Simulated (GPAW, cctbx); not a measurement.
# How far are the atoms of RbAg2SbCl6 from free atoms?

Question: by how much does bonding change the X-ray structure factors of RbAg2SbCl6, how firmly does DFT give the change, and what does a routine refinement make of it?

The start was made by putting kin elements into a known structure type; the compound need not exist, or be stable, in this form. All numbers below are calculated.

### 1. Find the equilibrium geometry

The density hangs on the geometry, so cell and atoms are relaxed first, with the symmetry held. The cutoff is set higher than for the density because stress converges slowly with plane waves.

Settings: GPAW 26.7.0, PBE, 570 eV, 3×3×3 k-points, Fermi–Dirac width 0.05 eV, BFGS to 0.03 eV/Å.

```text
cell
1.0
     0.000000000    5.434500000    5.434500000
     5.434500000    0.000000000    5.434500000
     5.434500000    5.434500000    0.000000000
Sb Ag Rb Cl
1 2 1 6
Direct
0.000000000 0.000000000 0.000000000
0.250000000 0.250000000 0.250000000
0.750000000 0.750000000 0.750000000
0.500000000 0.500000000 0.500000000
0.772900000 0.772900000 0.227100000
0.772900000 0.227100000 0.772900000
0.227100000 0.772900000 0.227100000
0.227100000 0.772900000 0.772900000
0.227100000 0.227100000 0.772900000
0.772900000 0.227100000 0.227100000
```

```console
$ OMP_NUM_THREADS=1 mpirun -n 4 gpaw python run.py > gpaw.log
```

```text
BFGS:    0      -26.453247        1.136968
BFGS:    1      -26.582768        0.977314
BFGS:    2      -26.935389        0.392372
BFGS:    3      -26.959109        0.378108
...
BFGS:    7      -27.156177        0.161955
BFGS:    8      -27.166351        0.062483
BFGS:    9      -27.167453        0.012927
cell  8.0074 8.0074 8.0074  60.00 60.00 60.00
volume 363.048 A^3, largest force 0.012 eV/A, largest stress 0.01 GPa
```

The cell moved far, while the k-mesh and basis were chosen for the start, so the final shape may be somewhat biased.

After 9 steps the volume has changed by +13.1 % and the energy by -0.714 eV; the largest stress left is 0.01 GPa. It took 4.3 min on 4 cores of Arm Neoverse V1 (shared host), peak memory 1.8 GiB.

Relaxed structure: Fm-3m (no. 225), a = 11.3242 Å, b = 11.3242 Å, c = 11.3242 Å, α = 90.00°, β = 90.00°, γ = 90.00°.

| atom | mult. | x | y | z |
| --- | --- | --- | --- | --- |
| Sb1 | 4 | 0 | 0 | 0 |
| Ag1 | 8 | 1/4 | 3/4 | 3/4 |
| Rb1 | 4 | 1/2 | 0 | 0 |
| Cl1 | 24 | 0 | 0 | 0.7676 |

### 2. Density and charge transfer

X-rays see the whole electron density, so the PAW density is rebuilt with its core regions. Subtracting spherical free atoms from the same code cancels the cores and leaves the deformation density Δρ, the part due to bonding.

Settings: PBE, 450 eV, 3×3×3 k-points, Fermi–Dirac width 0.05 eV; primitive cell of 10 atoms.

```console
$ OMP_NUM_THREADS=1 mpirun -n 4 gpaw python run.py > gpaw.log
```

```text
|iter:   1|       0s |  -30.274878 | -0.03 |       |
|iter:   2|       1s |  -29.608784 | -1.53 | -1.20 |
|iter:   3|       3s |  -27.102792 | -0.86 | -1.25 |
...
|iter:   9|      11s |  -27.000621c| -6.38 | -4.45c|
|iter:  10|      13s |  -27.000623c| -7.14 | -4.78c|
|iter:  11|      14s |  -27.000618c| -7.60c| -5.30c|
```

```text
grid (80, 80, 80)  electrons 284.000  moved by bonding 2.208 e
deformation density beyond 0.5 A of the nuclei: max 0.078, min -0.066 e/A^3
atom        x       y       z   Voronoi charge  moment
Sb1    0.0000  0.0000  0.0000      0.475       0.00
Ag2    0.2500  0.2500  0.2500      0.615       0.00
Ag3    0.7500  0.7500  0.7500      0.615       0.00
Rb4    0.5000  0.5000  0.5000      0.065       0.00
Cl5    0.7676  0.7676  0.2324     -0.295       0.00
Cl6    0.7676  0.2324  0.7676     -0.295       0.00
Cl7    0.2324  0.7676  0.2324     -0.295       0.00
Cl8    0.2324  0.7676  0.7676     -0.295       0.00
Cl9    0.2324  0.2324  0.7676     -0.295       0.00
Cl10   0.7676  0.2324  0.2324     -0.295       0.00
mean inner potential of superposed free atoms 9.048 V
total magnetic moment 0.000 muB
```

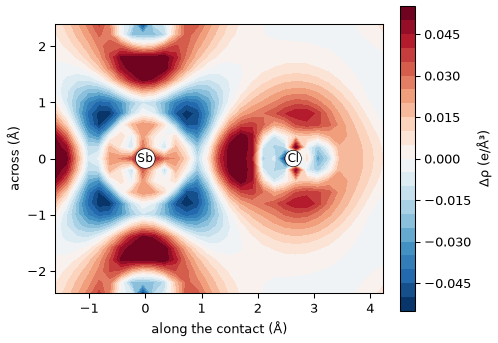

Deformation density in a plane through the shortest contact of the Sb atom at the origin; red gains electrons, blue loses them.

Cl gains most (-0.29 e) and Ag loses most (+0.61 e); Cl is the most electronegative element, but the order of the others doesn't follow electronegativity. Such charges fall far short of formal ones, since overlapping free atoms already put density on their neighbours. Along the shortest contact from the Sb atom at the map's origin, Sb–Cl at 2.63 Å, Δρ is +0.04 e/Å³ at the midpoint and highest, +0.08, 1.72 Å from Sb (points within 0.5 Å of a nucleus left out): little sits at the middle, as in a polar contact, whose build-up shifts to the more electronegative atom. At the midpoints of other shortest contacts it is +0.01 (Rb–Cl, 3.03 Å) e/Å³. Point values carry grid noise of about 0.01 e/Å³. The run needed 11 iterations, 25 s.

### 3. Structure factors

The Fourier components of Δρ, added to those of the free atoms, give the static X-ray structure factors; the Mott–Bethe relation turns them into the Fourier components V of the potential that fast electrons feel.

```text
static structure factors of the conventional cell: F in electrons, V (Mott-Bethe) in volts
   h  k  l      d  |F| table  |F| free   |F| DFT   change   |V| free  |V| DFT  change %
   1  1  1  6.5380    96.996    96.818    96.188   -0.630     0.561    0.646     15.2
   0  2  0  5.6621   100.724   100.870   104.069    3.200     1.461    1.137    -22.2
   0  2  2  4.0037   544.986   544.902   541.211   -3.691     2.717    2.904      6.9
   1  3  1  3.4144    38.250    38.302    37.531   -0.772     0.126    0.155     22.5
   2  2  2  3.2690   342.269   341.927   345.094    3.167     2.704    2.597     -4.0
   0  4  0  2.8311   903.350   903.165   905.758    2.592     5.560    5.494     -1.2
   1  3  3  2.5979     6.062     6.092     6.637    0.545     0.243    0.231     -4.8
   0  4  2  2.5322    65.523    66.297    66.519    0.222     0.728    0.723     -0.6
   2  4  2  2.3115   475.366   474.688   475.562    0.874     1.870    1.855     -0.8
   3  3  3  2.1793    42.289    42.462    42.899    0.437     0.514    0.507     -1.3
   1  5  1  2.1793   111.331   111.436   112.008    0.572     0.688    0.679     -1.2
   0  4  4  2.0019   781.698   781.724   782.136    0.412     4.151    4.145     -0.1
   1  5  3  1.9141    68.920    68.927    69.066    0.139     0.337    0.336     -0.5
   0  6  0  1.8874    80.296    80.943    80.656   -0.287     0.673    0.676      0.5
```

The largest X-ray change is -3.69 e on 022, 0.7 % of |F|. For electrons V goes as (Z − F)/g², so a change of F counts against Z − F, which is small at low angle and wherever the atoms' terms cancel: |V| of 131 moves by +22.5 % (0.13 to 0.15 V) against -2.0 % in |F|. The tabulated Hartree–Fock atoms differ from the free DFT atoms by up to 0.77 e, so the choice of reference atom matters too.

### 4. Which functional?

The same geometry is run with other functionals, to see whether the bonding signal is larger than the spread between approximations. Free atoms are LDA for LDA and PBE otherwise; meta-GGAs and hybrids keep PBE cores. Any other changed setting is in the row's label.

```csv
run,ΔF 022 (e),ΔF 020 (e),ΔF 222 (e),q(Cl) (e),moved (e),time
PBE,-3.691,+3.200,+3.167,-0.295,2.208,25 s
LDA,-3.592,+2.902,+2.594,-0.279,2.018,23 s
SCAN,-3.768,+3.365,+3.306,-0.309,2.392,54 s
```

At the base's settings ΔF(022) spans -3.768 to -3.592 e, a spread of 5 % of the PBE value; over the three listed reflections the spread is at most 22 %, so sign and size hold across the functionals. Times are from shared hosts.

### 5. What a spherical-atom refinement makes of it

Routine crystallography fits spherical atoms. To see the bias, intensities are simulated from tabulated atoms plus the DFT change ΔF, so that bonding alone can misfit (23588 reflections of the full sphere, merged to the counts below, to 0.4 Å, 0.5 % proportional noise plus counting noise, assumed isotropic U as listed, Δρ smeared by the mean U) and refined with cctbx over different ranges.

| range | data | R1 | GooF | U Sb1 (true 0.0035) | U Ag1 (true 0.0036) | U Rb1 (true 0.004) | U Cl1 (true 0.0052) | largest shift (Å) | Δρ max, min (e/Å³) |
| --- | --- | --- | --- | --- | --- | --- | --- | --- | --- |
| all data | 655 | 0.0037 | 1.09 | 0.0035 | 0.0036 | 0.0040 | 0.0052 | 0.0001 | 0.31, -0.21 |
| low resolution, d > 0.84 | 95 | 0.0033 | 1.51 | 0.0036 | 0.0037 | 0.0041 | 0.0054 | 0.0001 | 0.14, -0.07 |
| high order, d < 0.75 | 530 | 0.0039 | 0.98 | 0.0035 | 0.0036 | 0.0040 | 0.0052 | 0.0001 | 0.17, -0.15 |
| occupancies free, d > 0.7 | 149 | 0.0032 | 1.39 | 0.0035 | 0.0036 | 0.0041 | 0.0052 | 0.0001 | 0.17, -0.10 |

With all data GooF is 1.09, diluted by the many high-angle data; the misfit shows at low resolution; the top residual peak lies 1.08 Å from Cl and 1.55 Å from Sb. No U is off by more than 3 s.u. at low resolution. With Sb1 held at 1 and the scale free, the other occupancies refine to Ag1 1.000(0.001), Rb1 1.000(0.001) and Cl1 0.999(0.002), within three s.u. of full.

### 6. Answer

Bonding moves 2.21 e in the primitive cell of RbAg2SbCl6 and changes the structure factors of the conventional cell in the table above by at most 3.69 e (022, 0.7 %), and among reflections above 2 % of the strongest by up to 3.2 % (020). The shortest bond, Sb–Cl, has Δρ = +0.04 e/Å³ at its midpoint, low for a shared bond; with the charge transfer this is a polar contact. At the base's settings ΔF(022) spans -3.768 to -3.592 e, a spread of 5 % of the PBE value; over the three listed reflections the spread is at most 22 %, so sign and size hold across the functionals. With all data GooF is 1.09, diluted by the many high-angle data. Limits: static density, frozen cores, no spin–orbit coupling.

[Outputs are excerpts: Python notices, other lines and further rows are left out; steps that failed or that the build refused (PBEsol, TPSS) are not shown.]

[Logs are printed without paths, hosts, clocks, repeated set-up lines and the standing remarks that a program may print on its own settings, such as how far it seeks lower states.]
